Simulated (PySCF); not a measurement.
# BH2O (SMILES [BH]O): FCI/STO-3G (functionals set, moving atoms (1, 3))

Wanted: an energy scan of BH2O. 

The calculation is run with PySCF 2.14.0.

## 1. The structure to begin with

The species is BH2O (4 atoms), meant as a doublet with charge 0. SMILES: `[BH]O`. The shape is that of a PBE0-D4/def2-TZVP optimisation.

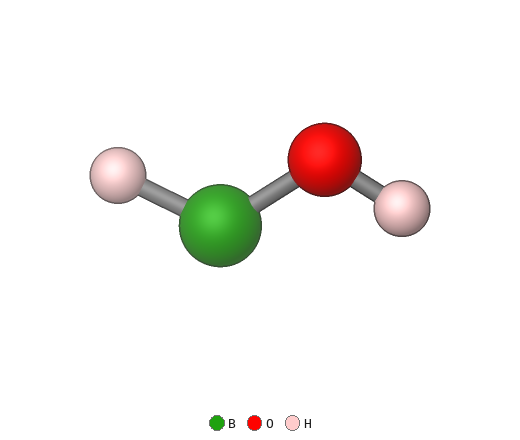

The structure, seen from a chosen angle (boron green, oxygen red, hydrogen pink).

## 2. An energy scan at FCI/STO-3G (functionals set, moving atoms (1, 3))

stretch.py reads:

```python
import numpy as np
from pyscf import cc, dft, gto, mcscf, mp, scf

symbols = ["B", "O", "H", "H"]
xyz = np.array([
    [-0.006100, -0.485500, 0.388300],
    [0.119700, 0.544500, -0.448600],
    [-1.064200, -1.032400, 0.540300],
    [1.006100, 0.913200, -0.500300],
])
i, j, moving = 1, 0, [0, 2]
u = (xyz[j] - xyz[i]) / np.linalg.norm(xyz[j] - xyz[i])
r0 = np.linalg.norm(xyz[j] - xyz[i])
functionals = {"TPSSh": "tpssh", "SVWN5": "lda,vwn5", "M06-L": "m06l"}

def stable(mf, dm=None):
    for _ in range(4):
        mf.kernel(dm)
        if not mf.converged:
            mf = mf.newton().run(mf.mo_coeff, mf.mo_occ).undo_soscf()
        mo, _, ok, _ = mf.stability(return_status=True)
        if ok:
            break
        dm = mf.make_rdm1(mo, mf.mo_occ)
    return mf

def value(obj):
    return obj.e_tot if obj.converged else float("nan")

def exact(mf):
    ci = mcscf.CASCI(mf, 10, (6, 5))
    ci.fix_spin_(ss=0.75)
    ci.fcisolver.max_cycle = 200
    return ci.kernel()[0], 0.0

cols = ["ROHF", "UHF", "UMP2", "UCCSD", "UCCSD(T)", "TPSSh", "SVWN5", "M06-L", "FCI"]
rows, s2, dw = [], [], []
dm_r = None
distances = [1.1998, 1.3331, 1.733, 1.9996, 2.3996, 2.6662, 2.9995, 3.3327, 3.9993]
for r in distances:
    x = xyz.copy()
    x[moving] += (r - r0) * u
    mol = gto.M(atom=list(zip(symbols, x)), basis="sto-3g", charge=0, spin=1, verbose=0)
    rhf = scf.ROHF(mol).set(conv_tol=1e-10, max_cycle=200)
    rhf.kernel(dm_r)
    if not rhf.converged:
        rhf = rhf.newton().run(rhf.mo_coeff, rhf.mo_occ)
    dm_r = rhf.make_rdm1()
    uhf = stable(scf.UHF(mol).set(conv_tol=1e-9, max_cycle=200))
    e = [value(rhf), value(uhf)]
    for ref in (uhf,):
        c = cc.CCSD(ref, frozen=2).set(max_cycle=120).run()
        e += [mp.MP2(ref, frozen=2).run().e_tot, value(c), c.e_tot + c.ccsd_t() if c.converged else float("nan")]
    for xc in functionals.values():
        e.append(value(stable(dft.UKS(mol, xc=xc).set(conv_tol=1e-8, max_cycle=80), uhf.make_rdm1())))
    e_ref, w = exact(rhf)
    rows.append(e + [e_ref])
    s2.append(uhf.spin_square()[0])
    dw.append(w)
    print(f"r = {r:.4f} A  " + "  ".join(f"{k} {v:.6f}" for k, v in zip(cols, rows[-1])) + f"  <S^2>(UHF) {s2[-1]:.3f}", flush=True)
rows = np.array(rows)
print("\nenergies relative to r = 1.3331 A, kcal/mol")
print("r/A    " + "".join(f"{k:>10s}" for k in cols))
for r, row in zip(distances, rows):
    print(f"{r:<7.3f}" + "".join(f"{v:10.2f}" for v in (row - rows[1]) * 627.509474))
print("\nnon-parallelity error against FCI, kcal/mol")
for k, d in zip(cols[:-1], (rows[:, :-1] - rows[:, -1:]).T * 627.509474):
    print(f"{k:>10s} {np.nanmax(d) - np.nanmin(d):10.3f}")
```

Run with:

```bash
python stretch.py
```

The program printed:

```text
r = 1.1998 A  ROHF -99.301218  UHF -99.301824  UMP2 -99.371724  UCCSD -99.389871  UCCSD(T) -99.392590  TPSSh -99.839477  SVWN5 -98.959455  M06-L -99.797075  FCI -99.392886  <S^2>(UHF) 0.754
r = 1.3331 A  ROHF -99.324931  UHF -99.325526  UMP2 -99.396807  UCCSD -99.416219  UCCSD(T) -99.419785  TPSSh -99.867037  SVWN5 -98.984095  M06-L -99.823383  FCI -99.420178  <S^2>(UHF) 0.754
r = 1.7330 A  ROHF -99.232248  UHF -99.232722  UMP2 -99.305923  UCCSD -99.332846  UCCSD(T) -99.338285  TPSSh -99.789909  SVWN5 -98.901844  M06-L -99.743450  FCI -99.340377  <S^2>(UHF) 0.753
r = 1.9996 A  ROHF -99.143565  UHF -99.162502  UMP2 -99.211451  UCCSD -99.263593  UCCSD(T) -99.265713  TPSSh -99.715531  SVWN5 -98.825258  M06-L -99.669037  FCI -99.269251  <S^2>(UHF) 1.041
r = 2.3996 A  ROHF -99.116362  UHF -99.134659  UMP2 -99.170502  UCCSD -99.205721  UCCSD(T) -99.206358  TPSSh -99.641048  SVWN5 -98.734306  M06-L -99.591514  FCI -99.207655  <S^2>(UHF) 1.230
r = 2.6662 A  ROHF -99.115798  UHF -99.130082  UMP2 -99.164501  UCCSD -99.197672  UCCSD(T) -99.197798  TPSSh -99.621721  SVWN5 -98.698216  M06-L -99.571696  FCI -99.198086  <S^2>(UHF) 1.258
r = 2.9995 A  ROHF -99.115171  UHF -99.127841  UMP2 -99.161650  UCCSD -99.195858  UCCSD(T) -99.195883  TPSSh -99.612110  SVWN5 -98.677221  M06-L -99.562346  FCI -99.196013  <S^2>(UHF) 1.274
r = 3.3327 A  ROHF -99.114629  UHF -99.127004  UMP2 -99.160634  UCCSD nan  UCCSD(T) nan  TPSSh -99.608773  SVWN5 -98.669348  M06-L -99.559461  FCI -99.195365  <S^2>(UHF) 1.279
r = 3.9993 A  ROHF -99.114039  UHF -99.126452  UMP2 -99.160017  UCCSD -99.194708  UCCSD(T) -99.194710  TPSSh -99.607290  SVWN5 -98.665538  M06-L -99.558085  FCI -99.194817  <S^2>(UHF) 1.282

energies relative to r = 1.3331 A, kcal/mol
r/A          ROHF       UHF      UMP2     UCCSD  UCCSD(T)     TPSSh     SVWN5     M06-L       FCI
1.200       14.88     14.87     15.74     16.53     17.06     17.29     15.46     16.51     17.13
1.333        0.00      0.00      0.00      0.00      0.00      0.00      0.00      0.00      0.00
1.733       58.16     58.24     57.03     52.32     51.14     48.40     51.61     50.16     50.08
2.000      113.81    102.30    116.31     95.77     96.68     95.07     99.67     96.85     94.71
2.400      130.88    119.77    142.01    132.09    133.93    141.81    156.75    145.50    133.36
2.666      131.23    122.64    145.77    137.14    139.30    153.94    179.39    157.94    139.36
2.999      131.63    124.05    147.56    138.28    140.50    159.97    192.57    163.80    140.67
3.333      131.97    124.57    148.20       nan       nan    162.06    197.51    165.61    141.07
3.999      132.34    124.92    148.59    139.00    141.24    162.99    199.90    166.48    141.42

non-parallelity error against FCI, kcal/mol
      ROHF     28.206
       UHF     24.882
      UMP2     22.990
     UCCSD      4.658
  UCCSD(T)      2.153
     TPSSh     23.254
     SVWN5     60.146
     M06-L     25.679
```

Run time: 7.1 min. Hardware: 1 thread of Intel Xeon at 2.50GHz (Skylake/Cascade Lake), shared host; peak memory 0.26 GiB.

Energies in eV from each method's first point:

```tsv
distance (Å)	ROHF	UHF	UMP2	UCCSD	UCCSD(T)	TPSSh	SVWN5	M06-L	FCI
1.200	0.00	0.00	0.00	0.00	0.00	0.00	0.00	0.00	0.00
1.333	-0.65	-0.64	-0.68	-0.72	-0.74	-0.75	-0.67	-0.72	-0.74
1.733	1.88	1.88	1.79	1.55	1.48	1.35	1.57	1.46	1.43
2.000	4.29	3.79	4.36	3.44	3.45	3.37	3.65	3.48	3.36
2.400	5.03	4.55	5.48	5.01	5.07	5.40	6.13	5.59	5.04
2.666	5.05	4.67	5.64	5.23	5.30	5.93	7.11	6.13	5.30
2.999	5.06	4.73	5.72	5.28	5.35	6.19	7.68	6.39	5.36
3.333	5.08	4.76	5.74	–	–	6.28	7.89	6.47	5.37
3.999	5.09	4.77	5.76	5.31	5.38	6.32	8.00	6.50	5.39
```

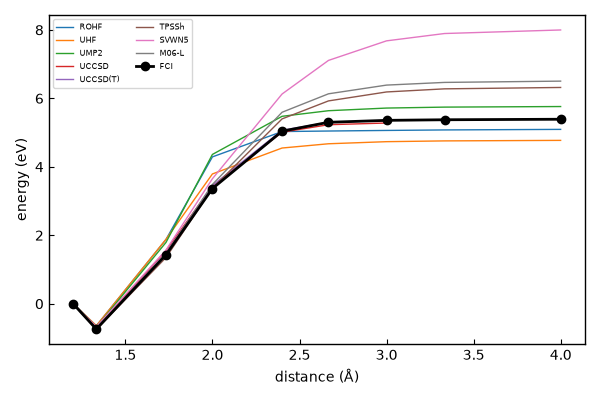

The curves of all methods.
